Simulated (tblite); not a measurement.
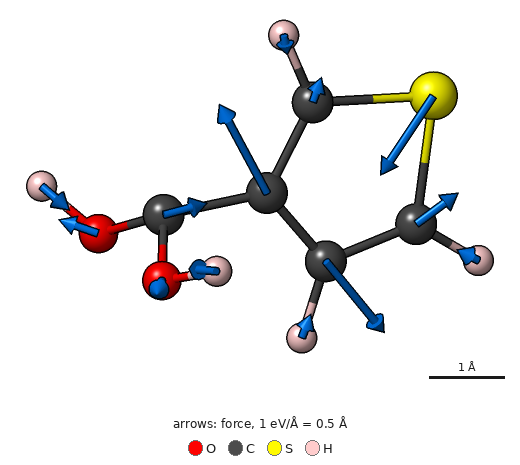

Starting geometry of C5H5O2S (multiplicity 2) with the computed forces as blue arrows. A ball-and-stick model, seen at a tilt.

The calculation used GFN2-xTB geometry optimisation, gas phase (tblite 0.8.0). 

Q: Is this structure relaxed? If not, where do the atoms go?

A: It isn't relaxed: the largest force vector, on a C atom, is 3.07 eV/Å. The final displacements have little in common with the starting forces (cosine between the two patterns 0.09). After 91 geometry steps the energy has fallen by 1.462 eV. The atom that moves furthest after the best rigid fit is an H atom (2.02 Å). Largest moves by element: H 2.02 Å, O 1.45 Å, C 0.70 Å, S 0.67 Å. Some distances before and after: C–C 1.495 → 1.384 Å, C–C 1.364 → 1.440 Å, C–S 1.804 → 1.731 Å, C–S 1.751 → 1.718 Å. Bond angles that change, for instance: O–C–C 113.0° → 124.7°, O–C–C 112.6° → 121.9°, C–O–H 113.8° → 107.8°. The run took 0.44 s on 1 thread of Arm Neoverse V2, on a shared host.
